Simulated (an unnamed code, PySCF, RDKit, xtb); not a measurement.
# C2H8AlNS: ranking a sample of isomers, part 2 of 2

Which of a sample of isomers of C2H8AlNS is the most stable in the gas at 298.15 K, and what are its properties? The sample is small against all isomers, and the most stable one of this formula need not be in it.

xtb, the unnamed code and PySCF; isolated molecules.

**11. c633a at MP2/def2-TZVPP**

File input.yaml:

```yaml
crystal:
  periodic: [false, false, false]
  atoms:
    - {symbol: C, position_ang: [-0.939509, 0.731433, -1.021099]}
    - {symbol: C, position_ang: [1.523155, -0.076145, 1.231285]}
    - {symbol: Al, position_ang: [-0.059464, -0.530511, 0.181321]}
    - {symbol: N, position_ang: [1.946956, -0.656754, -0.106430]}
    - {symbol: S, position_ang: [-0.941761, -2.551194, 0.468956]}
    - {symbol: H, position_ang: [-1.856418, 1.139289, -0.564713]}
    - {symbol: H, position_ang: [-0.292996, 1.586374, -1.278681]}
    - {symbol: H, position_ang: [-1.240382, 0.244052, -1.963126]}
    - {symbol: H, position_ang: [-0.430428, -2.706247, 1.709453]}
    - {symbol: H, position_ang: [1.939973, -0.643900, 2.072860]}
    - {symbol: H, position_ang: [1.840887, 0.972337, 1.302641]}
    - {symbol: H, position_ang: [2.550653, -0.059412, -0.667787]}
    - {symbol: H, position_ang: [2.378416, -1.575666, -0.029903]}
basis:
  gaussian: {orbitals: def2-TZVPP}
correlation: {method: mp2, frozen_orbitals: {H: 0, S: 5, C: 1, "N": 1, Al: 5}}
```

Launch:

```bash
$ dft run input.yaml --threads 2 --pin off --max-ram 5220MiB --events-out events.jsonl --progress --plain --runs-dir runs
```

What it wrote, shortened:

```text
Warning: RAYON_NUM_THREADS=2 ignored (pool sized by the plan → 2); use --threads N
Functional definition: HF
  name "HF"
[...]
1663 factors; integrals over basis functions are off by at most 1.0e-3 eV
[...]
mean field -21073.04489801 eV, -774.4201161790 hartree, gradient 4.7e-6 eV, S^2 0.000000; 0 other end points of the search recorded, 0 dependent functions left out
13 core orbitals not correlated: weight in the atoms' cores, before any rotation towards them, 1.000 or more for the frozen orbitals, at most 0.000 for the correlated occupied ones
reference -21073.04489801 eV, -774.4201161790 hartree; 15, 15 occupied and 261, 261 virtual orbitals, 1663 factors
second order -22.54879187 eV of doubles, -0.00000000 eV of singles
Total energy: -21095.59368988 eV, -775.2487689961 hartree
```

It took 6 s on 2 threads of Intel Xeon 6975P-C (Granite Rapids), shared host; peak memory 0.77 GiB.

**12. c044a at CCSD(T)/def2-SVP**

File input.yaml:

```yaml
basis:
  gaussian:
    orbitals: def2-SVP
crystal:
  periodic: [false, false, false]
  atoms:
    - {symbol: C, position_ang: [-0.226557, -0.438969, -1.400617]}
    - {symbol: C, position_ang: [0.552174, 2.834491, -1.970263]}
    - {symbol: Al, position_ang: [-0.714870, 1.456256, -1.394962]}
    - {symbol: N, position_ang: [-2.347928, 1.963131, -0.905811]}
    - {symbol: S, position_ang: [0.361340, 2.391520, -3.760689]}
    - {symbol: H, position_ang: [-0.252375, -0.856665, -0.379918]}
    - {symbol: H, position_ang: [-0.926673, -1.037669, -2.006555]}
    - {symbol: H, position_ang: [0.786814, -0.617365, -1.795914]}
    - {symbol: H, position_ang: [-2.667066, 2.921732, -0.825913]}
    - {symbol: H, position_ang: [-3.130537, 1.332435, -0.773798]}
    - {symbol: H, position_ang: [1.615569, 2.860413, -1.695229]}
    - {symbol: H, position_ang: [0.155705, 3.859375, -1.901755]}
    - {symbol: H, position_ang: [1.017176, 1.210328, -3.714270]}
correlation:
  method: ccsd_t
  frozen_orbitals: {H: 0, S: 5, C: 1, "N": 1, Al: 5}
```

Launch:

```bash
$ dft run input.yaml --threads 2 --pin off --max-ram 5220MiB --events-out events.jsonl --progress --plain --runs-dir runs
```

What it wrote, shortened:

```text
Warning: RAYON_NUM_THREADS=2 ignored (pool sized by the plan → 2); use --threads N
[... 2 set-up lines as earlier in the session ...]
[...]
1173 factors; integrals over basis functions are off by at most 1.4e-3 eV
[...]
mean field -21062.54483502 eV, -774.0342459812 hartree, gradient 1.2e-6 eV, S^2 0.000000; 0 other end points of the search recorded, 0 dependent functions left out
13 core orbitals not correlated: weight in the atoms' cores, before any rotation towards them, 1.000 or more for the frozen orbitals, at most 0.000 for the correlated occupied ones
reference -21062.54483502 eV, -774.0342459812 hartree; 15, 15 occupied and 90, 90 virtual orbitals, 1173 factors
second order -17.91971531 eV of doubles, -0.00000000 eV of singles
cycle   1  -19.02226353 eV  change    -1.1e0 eV  update   9.1e-2
[...]
cycle   9  -19.60217500 eV  change    7.9e-6 eV  update   1.5e-5
perturbative correction -0.56271623 eV, -0.0206794400 hartree
Total energy: -21082.70972625 eV, -774.7752920656 hartree
```

It took 6.3 s on 2 threads of Intel Xeon 6975P-C (Granite Rapids), shared host; peak memory 0.65 GiB.

**13. Putting it together**

Energies in kcal/mol from c633a; G adds the thermal terms to the CCSD(T)/def2-SVP + MP2/def2-TZVPP - MP2/def2-SVP energy.

| label | SMILES | spin | PBE0-D3(BJ)/def2-SVP | HF/def2-SVP | MP2/def2-SVP | CCSD(T)/def2-SVP + MP2/def2-TZVPP - MP2/def2-SVP | G | share at equilibrium | T1 |
| --- | --- | --- | --- | --- | --- | --- | --- | --- | --- |
| c633a | [CH3][Al]1([SH])[CH2][NH2]1 ‡ | singlet | 0.0 | 0.0 | 0.0 | 0.0 | 0.0 | 72.5 % | 0.010 |
| c044a | [CH3][Al]([NH2])[CH2]S | singlet | 6.5 | 6.8 | 5.7 | 2.0 | 0.8 | 20.3 % | 0.011 |
| c044ar | [CH3][Al]([NH2])[CH2]S | singlet | 7.4 | 5.8 | 6.3 | 2.6 | 1.4 | 7.1 % | 0.011 |
| c633b | [CH3][Al]([SH])[CH2]N | singlet | 10.3 | 9.9 | 11.8 | 10.0 | 8.8 | < 0.1 % | 0.010 |

‡ marks the bonded skeleton alone, with all bonds drawn single: no Lewis structure was assigned that passes a check against the bond lengths.

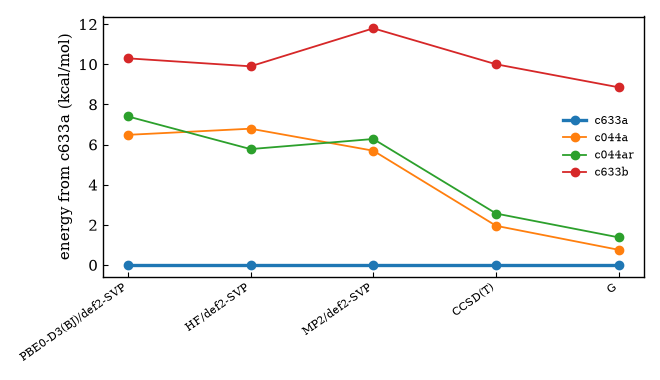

The finalists at each level, measured from c633a.

Lowest found: c633a, `[CH3][Al]1([SH])[CH2][NH2]1` ‡, a singlet. Bond lengths: C1–Al3 1.953 Å, C2–Al3 1.953 Å, C2–N4 1.519 Å, Al3–N4 2.031 Å, Al3–S5 2.224 Å, C1–H6 1.102 Å, C1–H7 1.102 Å, C1–H8 1.102 Å, S5–H9 1.351 Å, C2–H10 1.097 Å, C2–H11 1.098 Å, N4–H12 1.018 Å, N4–H13 1.018 Å. Some angles: C1–Al3–C2 123.1°, C1–Al3–N4 113.5°, C1–Al3–S5 119.2°, C2–Al3–N4 44.8°, C2–Al3–S5 117.6°, N4–Al3–S5 110.7°, Al3–C2–N4 70.3°, C2–N4–Al3 64.9°, Al3–C1–H6 111.0°, Al3–C1–H7 112.4°.

```xyz
13

C    -0.9395    0.7314   -1.0211
C     1.5232   -0.0761    1.2313
Al   -0.0595   -0.5305    0.1813
N     1.9470   -0.6568   -0.1064
S    -0.9418   -2.5512    0.4690
H    -1.8564    1.1393   -0.5647
H    -0.2930    1.5864   -1.2787
H    -1.2404    0.2441   -1.9631
H    -0.4304   -2.7062    1.7095
H     1.9400   -0.6439    2.0729
H     1.8409    0.9723    1.3026
H     2.5507   -0.0594   -0.6678
H     2.3784   -1.5757   -0.0299
```

‡ marks the bonded skeleton alone, with all bonds drawn single: no Lewis structure was assigned that passes a check against the bond lengths.

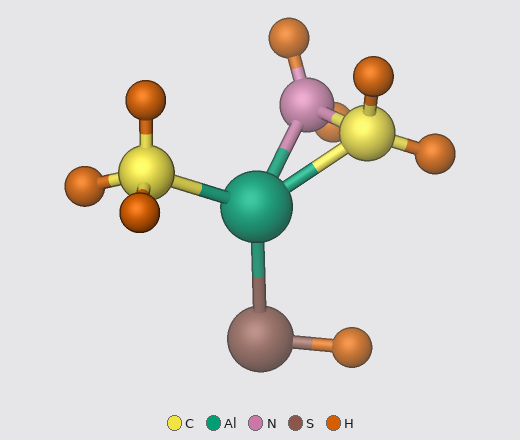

The lowest structure found, seen from a chosen angle (carbon yellow, aluminium teal, nitrogen pink, sulfur brown, hydrogen orange).

**14. Density, orbitals and dipole (PBE0/def2-SVPD)**

File input.yaml:

```yaml
basis:
  gaussian:
    orbitals: def2-SVPD
crystal:
  periodic: [false, false, false]
  atoms:
    - symbol: C
      position_ang: [-0.939509, 0.731433, -1.021099]
    - symbol: C
      position_ang: [1.523155, -0.076145, 1.231285]
    - symbol: Al
      position_ang: [-0.059464, -0.530511, 0.181321]
    - symbol: N
      position_ang: [1.946956, -0.656754, -0.106430]
    - symbol: S
      position_ang: [-0.941761, -2.551194, 0.468956]
    - symbol: H
      position_ang: [-1.856418, 1.139289, -0.564713]
    - symbol: H
      position_ang: [-0.292996, 1.586374, -1.278681]
    - symbol: H
      position_ang: [-1.240382, 0.244052, -1.963126]
    - symbol: H
      position_ang: [-0.430428, -2.706247, 1.709453]
    - symbol: H
      position_ang: [1.939973, -0.643900, 2.072860]
    - symbol: H
      position_ang: [1.840887, 0.972337, 1.302641]
    - symbol: H
      position_ang: [2.550653, -0.059412, -0.667787]
    - symbol: H
      position_ang: [2.378416, -1.575666, -0.029903]
magnetization:
  spin_polarized: false
  initial_magnetization: 0
hamiltonian:
  xc: {name: PBE0}
output: {forces: true, orbitals: {seedname: orbitals}}
```

Launch:

```bash
$ dft run input.yaml --threads 2 --pin off --max-ram 5220MiB --events-out events.jsonl --progress --plain --runs-dir runs
```

What it wrote, shortened:

```text
Warning: RAYON_NUM_THREADS=2 ignored (pool sized by the plan → 2); use --threads N
[... 2 set-up lines as earlier in the session ...]
[...]
1545 factors; their error is unknown
[...]
mean field -21109.46032965 eV, -775.7583586086 hartree, gradient 1.3e-5 eV, S^2 0.000000; 0 other end points of the search recorded, 0 dependent functions left out
[...]
reference -21109.46037585 eV, -775.7583603063 hartree; 28, 28 occupied and 147, 147 virtual orbitals, 1545 factors
[...]
Atom 8 at    -0.430428    -2.706247     1.709453 Å, force     0.014115    -0.026500     0.018092 eV/Å
Atom 9 at     1.939973    -0.643900     2.072860 Å, force    -0.030933     0.032333    -0.067186 eV/Å
Atom 10 at     1.840887     0.972337     1.302641 Å, force    -0.013466    -0.065939    -0.007896 eV/Å
Atom 11 at     2.550653    -0.059412    -0.667787 Å, force    -0.100782    -0.061213     0.072913 eV/Å
Atom 12 at     2.378416    -1.575666    -0.029903 Å, force    -0.069074     0.111173    -0.016550 eV/Å
Dipole moment:     0.789779     0.295456    -0.009478 e Å
```

Run time: 4.2 s. Hardware: 2 threads of Intel Xeon 6975P-C (Granite Rapids), shared host; peak memory 0.49 GiB.

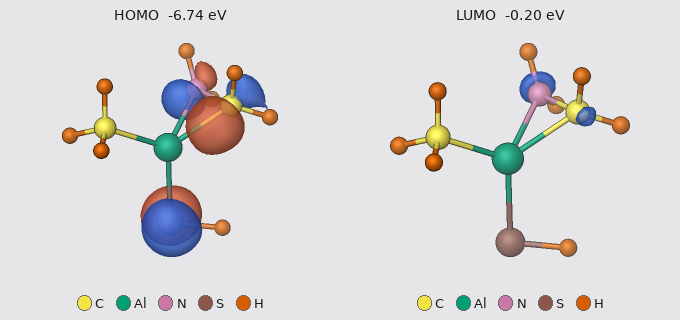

Frontier orbitals of this run, surfaces at ±0.2 Å^-3/2.

**15. Electronic excitations (TD-PBE0/def2-SVPD)**

An in-house driver calls PySCF's response routines at TD-PBE0/def2-SVPD; it has no typed input.

What it wrote:

```text
coarse grid: 11448 points
cycle   1  E = -775.6114269804  dE =  1.739e-01  |g| = 4.699e-01  |ddm| = 4.419e+00
cycle   2  E = -775.6015376432  dE =  9.889e-03  |g| = 5.148e-01  |ddm| = 1.280e+00
cycle   3  E = -775.6750080406  dE = -7.347e-02  |g| = 3.766e-02  |ddm| = 6.779e-01
cycle   4  E = -775.6753269060  dE = -3.189e-04  |g| = 1.899e-02  |ddm| = 9.321e-02
cycle   5  E = -775.6754221897  dE = -9.528e-05  |g| = 4.748e-03  |ddm| = 2.970e-02
cycle   6  E = -775.6754270251  dE = -4.835e-06  |g| = 1.406e-03  |ddm| = 6.772e-03
final grid: 100024 points
cycle   7  E = -775.7584352400  dE = -2.050e-05  |g| = 8.140e-03  |ddm| = 6.509e-02
cycle   8  E = -775.7584250844  dE =  1.016e-05  |g| = 1.014e-02  |ddm| = 2.362e-02
cycle   9  E = -775.7584535329  dE = -2.845e-05  |g| = 4.561e-04  |ddm| = 1.305e-02
cycle  10  E = -775.7584535789  dE = -4.601e-08  |g| = 1.817e-04  |ddm| = 7.884e-04
cycle  11  E = -775.7584535862  dE = -7.271e-09  |g| = 4.598e-05  |ddm| = 2.330e-04
cycle  12  E = -775.7584535867  dE = -5.223e-10  |g| = 9.595e-06  |ddm| = 8.771e-05
converged SCF energy = -775.7584535867

Static polarisability (au): isotropic 82.196, principal 70.868 85.376 90.344

Singlet excitations
state   eV       nm        f      main configurations
  1   5.4188    228.8   0.02395   H->L 0.94
  2   5.7793    214.5   0.02696   H-1->L 0.73, H->L+1 0.15
  3   6.1962    200.1   0.08956   H->L+1 0.75, H-1->L 0.14
  4   6.2296    199.0   0.00916   H->L+2 0.70, H-1->L+2 0.10
  5   6.5167    190.3   0.02631   H-1->L+1 0.83
  6   6.6011    187.8   0.03603   H-1->L+2 0.52, H->L+2 0.14, H->L+3 0.11
  7   6.7162    184.6   0.04679   H-2->L 0.52, H->L+3 0.37
  8   6.7448    183.8   0.06337   H->L+3 0.40, H-2->L 0.26, H-1->L+2 0.15

Triplet excitations (Tamm-Dancoff, eV): 5.2246 5.4755 5.5613
```

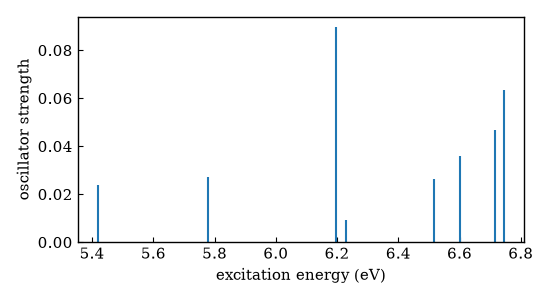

Vertical excitations as sticks.

The roots found:

| excited state | energy (eV) | strength |
| --- | --- | --- |
| 1 | 5.419 | 0.0239 |
| 2 | 5.779 | 0.0270 |
| 3 | 6.196 | 0.0896 |
| 4 | 6.230 | 0.0092 |
| 5 | 6.517 | 0.0263 |
| 6 | 6.601 | 0.0360 |
| 7 | 6.716 | 0.0468 |
| 8 | 6.745 | 0.0634 |

**16. NMR shieldings (GIAO PBE0/pcSseg-1)**

An in-house driver calls PySCF's response routines at GIAO PBE0/pcSseg-1; it has no typed input.

What it wrote:

```text
coarse grid: 11448 points
cycle   1  E = -775.9002774706  dE =  2.157e-01  |g| = 4.917e-01  |ddm| = 3.139e+00
cycle   2  E = -775.8926865738  dE =  7.591e-03  |g| = 5.346e-01  |ddm| = 9.791e-01
cycle   3  E = -775.9675446268  dE = -7.486e-02  |g| = 3.913e-02  |ddm| = 5.060e-01
cycle   4  E = -775.9678553426  dE = -3.107e-04  |g| = 2.133e-02  |ddm| = 6.439e-02
cycle   5  E = -775.9679618455  dE = -1.065e-04  |g| = 3.976e-03  |ddm| = 2.445e-02
cycle   6  E = -775.9679642994  dE = -2.454e-06  |g| = 1.949e-03  |ddm| = 4.312e-03
final grid: 100024 points
cycle   7  E = -775.9956956142  dE = -1.975e-05  |g| = 8.354e-03  |ddm| = 1.997e-02
cycle   8  E = -775.9956860681  dE =  9.546e-06  |g| = 1.028e-02  |ddm| = 1.654e-02
cycle   9  E = -775.9957134990  dE = -2.743e-05  |g| = 3.509e-04  |ddm| = 9.244e-03
cycle  10  E = -775.9957135181  dE = -1.906e-08  |g| = 1.649e-04  |ddm| = 4.015e-04
cycle  11  E = -775.9957135237  dE = -5.588e-09  |g| = 4.398e-05  |ddm| = 1.411e-04
cycle  12  E = -775.9957135241  dE = -4.002e-10  |g| = 8.886e-06  |ddm| = 3.625e-05
converged SCF energy = -775.9957135241

GIAO shielding tensors (ppm)
atom      isotropic    diamagn.    paramagn.     s11        s22        s33       span
  0 C      199.118     251.309     -52.192    192.569    193.865    210.919     18.350
  1 C      160.932     253.473     -92.540    140.652    148.242    193.903     53.251
  2 Al     438.358     796.745    -358.387    347.666    368.317    599.092    251.426
  3 N      248.125     322.062     -73.937    212.933    233.235    298.208     85.275
  4 S      784.483    1058.081    -273.598    689.480    724.194    939.774    250.294
  5 H       31.510      29.698       1.812     26.998     28.516     39.016     12.019
  6 H       32.195      30.848       1.347     26.891     29.442     40.252     13.361
  7 H       31.437      29.708       1.729     26.791     29.017     38.504     11.713
  8 H       31.395      30.142       1.253     23.455     28.113     42.617     19.163
  9 H       29.409      30.832      -1.423     25.713     26.869     35.646      9.933
 10 H       29.472      31.354      -1.882     25.631     26.876     35.907     10.276
 11 H       30.165      31.487      -1.322     22.629     25.874     41.994     19.365
 12 H       30.474      31.065      -0.592     23.574     26.780     41.068     17.493
```

Isotropic shieldings (absolute, not shifts):

| atoms | shielding (ppm) |
| --- | --- |
| C1 | 199.1 |
| C2 | 160.9 |
| Al3 | 438.4 |
| N4 | 248.1 |
| S5 | 784.5 |
| H6 | 31.51 |
| H7 | 32.19 |
| H8 | 31.44 |
| H9 | 31.40 |
| H10 | 29.41 |
| H11 | 29.47 |
| H12 | 30.17 |
| H13 | 30.47 |

**17. The cation at the same geometry (PBE0/def2-SVPD)**

File input.yaml:

```yaml
basis:
  gaussian:
    orbitals: def2-SVPD
crystal:
  periodic: [false, false, false]
  atoms:
    - {symbol: C, position_ang: [-0.939509, 0.731433, -1.021099]}
    - {symbol: C, position_ang: [1.523155, -0.076145, 1.231285]}
    - {symbol: Al, position_ang: [-0.059464, -0.530511, 0.181321]}
    - {symbol: N, position_ang: [1.946956, -0.656754, -0.106430]}
    - {symbol: S, position_ang: [-0.941761, -2.551194, 0.468956]}
    - {symbol: H, position_ang: [-1.856418, 1.139289, -0.564713]}
    - {symbol: H, position_ang: [-0.292996, 1.586374, -1.278681]}
    - {symbol: H, position_ang: [-1.240382, 0.244052, -1.963126]}
    - {symbol: H, position_ang: [-0.430428, -2.706247, 1.709453]}
    - {symbol: H, position_ang: [1.939973, -0.643900, 2.072860]}
    - {symbol: H, position_ang: [1.840887, 0.972337, 1.302641]}
    - {symbol: H, position_ang: [2.550653, -0.059412, -0.667787]}
    - {symbol: H, position_ang: [2.378416, -1.575666, -0.029903]}
total_charge: 1
magnetization:
  spin_polarized: true
  initial_magnetization: 1
hamiltonian:
  xc: pbe0
```

Launch:

```bash
$ dft run input.yaml --threads 2 --pin off --max-ram 5220MiB --events-out events.jsonl --progress --plain --runs-dir runs
```

What it wrote, shortened:

```text
Warning: RAYON_NUM_THREADS=2 ignored (pool sized by the plan → 2); use --threads N
[... 2 set-up lines as earlier in the session ...]
[...]
1545 factors; their error is unknown
[...]
mean field -21100.81081677 eV, -775.4404948731 hartree, gradient 4.3e-5 eV, S^2 0.760006; 4 other end points of the search recorded, 0 dependent functions left out
reference -21100.81086531 eV, -775.4404966567 hartree; 28, 27 occupied and 147, 148 virtual orbitals, 1545 factors
Total energy: -21100.81086531 eV, -775.4404966567 hartree
```

Wall time 8.7 s (2 threads of Intel Xeon 6975P-C (Granite Rapids), shared host); peak memory 0.62 GiB.

Difference from the parent: 8.65 eV.

**18. The anion at the same geometry (PBE0/def2-SVPD)**

File input.yaml:

```yaml
crystal:
  periodic: [false, false, false]
  atoms:
    - symbol: C
      position_ang: [-0.939509, 0.731433, -1.021099]
    - symbol: C
      position_ang: [1.523155, -0.076145, 1.231285]
    - symbol: Al
      position_ang: [-0.059464, -0.530511, 0.181321]
    - symbol: "N"
      position_ang: [1.946956, -0.656754, -0.106430]
    - symbol: S
      position_ang: [-0.941761, -2.551194, 0.468956]
    - symbol: H
      position_ang: [-1.856418, 1.139289, -0.564713]
    - symbol: H
      position_ang: [-0.292996, 1.586374, -1.278681]
    - symbol: H
      position_ang: [-1.240382, 0.244052, -1.963126]
    - symbol: H
      position_ang: [-0.430428, -2.706247, 1.709453]
    - symbol: H
      position_ang: [1.939973, -0.643900, 2.072860]
    - symbol: H
      position_ang: [1.840887, 0.972337, 1.302641]
    - symbol: H
      position_ang: [2.550653, -0.059412, -0.667787]
    - symbol: H
      position_ang: [2.378416, -1.575666, -0.029903]
basis:
  gaussian: {orbitals: def2-SVPD}
total_charge: -1
magnetization: {spin_polarized: true, initial_magnetization: 1}
hamiltonian: {xc: pbe0}
scf: {lower_state_search: off}
```

Launch:

```bash
$ dft run input.yaml --threads 2 --pin off --max-ram 5220MiB --events-out events.jsonl --progress --plain --runs-dir runs
```

What it wrote, shortened:

```text
Warning: RAYON_NUM_THREADS=2 ignored (pool sized by the plan → 2); use --threads N
[... 2 set-up lines as earlier in the session ...]
[...]
1545 factors; their error is unknown
[...]
mean field -21108.71668453 eV, -775.7310301543 hartree, gradient 6.1e-6 eV, S^2 0.750288; 0 other end points of the search recorded, 0 dependent functions left out
reference -21108.71672658 eV, -775.7310316997 hartree; 29, 28 occupied and 146, 147 virtual orbitals, 1545 factors
Total energy: -21108.71672658 eV, -775.7310316997 hartree
Checks for a lower state left out: stability, starts, cluster_reference, orbital_swaps, neighbouring_geometries, increment
```

It took 4.2 s on 2 threads of Intel Xeon 6975P-C (Granite Rapids), shared host; peak memory 0.55 GiB.

Parent less the species with the added electron: -0.74 eV. The extra electron isn't bound at this geometry, so the number measures the basis, not the molecule.

**19. The triplet at the same geometry (PBE0/def2-SVPD)**

Edit input.yaml of step 18 so:

```diff
@@ -31,5 +31,3 @@
   gaussian: {orbitals: def2-SVPD}
-total_charge: -1
-magnetization: {spin_polarized: true, initial_magnetization: 1}
+magnetization: {spin_polarized: true, initial_magnetization: 2}
 hamiltonian: {xc: pbe0}
-scf: {lower_state_search: off}
```

Launch:

```bash
$ dft run input.yaml --threads 2 --pin off --max-ram 5220MiB --events-out events.jsonl --progress --plain --runs-dir runs
```

What it wrote, shortened:

```text
Warning: RAYON_NUM_THREADS=2 ignored (pool sized by the plan → 2); use --threads N
[... 2 set-up lines as earlier in the session ...]
[...]
1545 factors; their error is unknown
[...]
mean field -21104.08224253 eV, -775.5607175522 hartree, gradient 1.1e-5 eV, S^2 2.006919; 8 other end points of the search recorded, 0 dependent functions left out
reference -21104.08229547 eV, -775.5607194976 hartree; 29, 27 occupied and 146, 148 virtual orbitals, 1545 factors
Total energy: -21104.08229547 eV, -775.5607194976 hartree
```

Wall time 35 s (2 threads of Intel Xeon 6975P-C (Granite Rapids), shared host); peak memory 0.9 GiB.

It lies 5.38 eV above the singlet.

**20. Results**

This closing draws on all 2 parts.

| quantity | value |
| --- | --- |
| lowest structure found | [CH3][Al]1([SH])[CH2][NH2]1 ‡, singlet |
| next finalist | [CH3][Al]([NH2])[CH2]S, singlet, 0.8 kcal/mol higher in G |
| share at equilibrium, among the finalists | 72.5 % |
| funnel | 14 starts, 11 minima at GFN2-xTB, 12 screening runs, 1 rescued, 4 relaxed, 4 ranked |
| dipole moment (PBE0/def2-SVPD) | 4.05 D |
| HOMO energy (PBE0/def2-SVPD) | -6.74 eV |
| LUMO energy (PBE0/def2-SVPD) | -0.20 eV |
| HOMO–LUMO gap (PBE0/def2-SVPD) | 6.54 eV |
| lowest excitation (TD-PBE0/def2-SVPD) | 5.42 eV (f = 0.024) |
| strongest of the states computed, same level | 6.20 eV (f = 0.090) |
| lowest triplet excitation, same level, Tamm-Dancoff | 5.22 eV |
| vertical ionisation energy | 8.65 eV |
| vertical electron affinity | -0.74 eV (unbound: the value depends on the basis) |
| vertical triplet less singlet | +5.38 eV |

In words: The search ends on `[CH3][Al]1([SH])[CH2][NH2]1` ‡. Its margin of 0.8 kcal/mol is inside the likely error of CCSD(T)/def2-SVP + MP2/def2-TZVPP - MP2/def2-SVP with harmonic terms (about 1.5 kcal/mol), so the order of the first two is not settled. PBE0-D3(BJ)/def2-SVP, HF/def2-SVP and MP2/def2-SVP already put its bonding pattern lowest among the structures in one piece. 2 minima inside the window were never screened. Lowest found is not proven lowest: the search is finite, and each finalist counts with one conformer. Only 4 drawn patterns were tried, so whole families of isomers are missing, and the result ranks this sample alone. The lowest isomer need not be the one that is made and kept in a bottle, which depends on barriers.

‡ marks the bonded skeleton alone, with all bonds drawn single: no Lewis structure was assigned that passes a check against the bond lengths.
